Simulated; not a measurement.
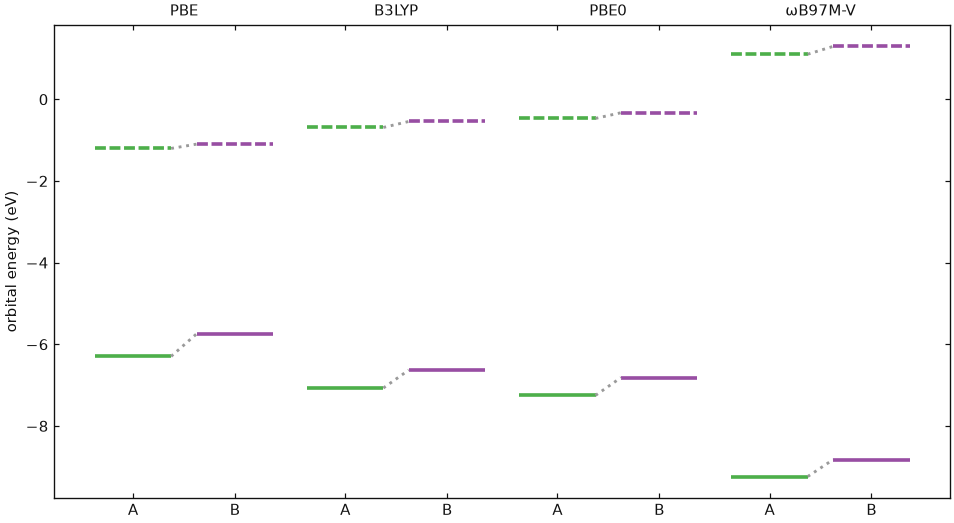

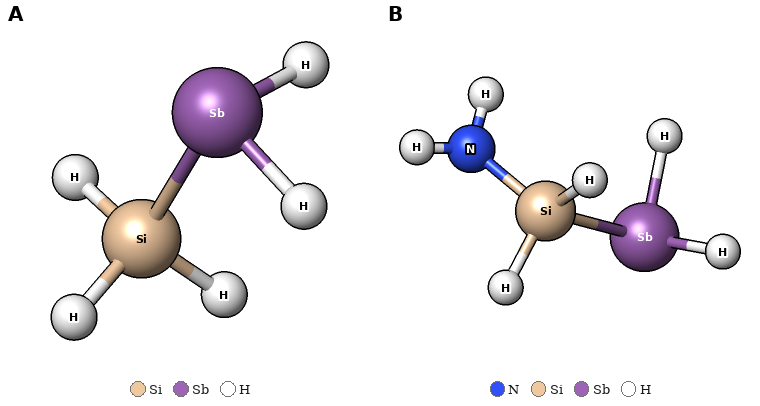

One change: A, SiSbH₅ (SMILES [SiH3][SbH2]), becomes B, SiSbNH₆ (SMILES N[SiH2][SbH2]). H on Si is replaced by NH₂. HOMO (solid) and LUMO (dashed) computed in def2-TZVPP at PBE0-D4/def2-TZVP geometries, both minima by their frequencies, gas phase. Empty levels above zero depend strongly on the basis.

> What does the change do to HOMO and LUMO?

PBE: the HOMO rises by 0.55 eV, the LUMO rises by 0.10 eV, and the separation goes from 5.09 to 4.65 eV. B3LYP: the HOMO rises by 0.44 eV, the LUMO rises by 0.15 eV, and the separation goes from 6.38 to 6.09 eV. PBE0: the HOMO rises by 0.44 eV, the LUMO rises by 0.14 eV, and the separation goes from 6.78 to 6.49 eV. ωB97M-V: the HOMO rises by 0.41 eV, the LUMO rises by 0.19 eV, and the separation goes from 10.34 to 10.12 eV.

> Do the functionals agree on the effect?

They agree on the direction for both levels; the HOMO shift lies between 0.41 and 0.55 eV and the LUMO shift between 0.10 and 0.19 eV, while the separations themselves differ by up to 5.5 eV between functionals.

Known limits of this run: core potentials past krypton; spin-orbit coupling is left out, and with Sb it can shift these values.
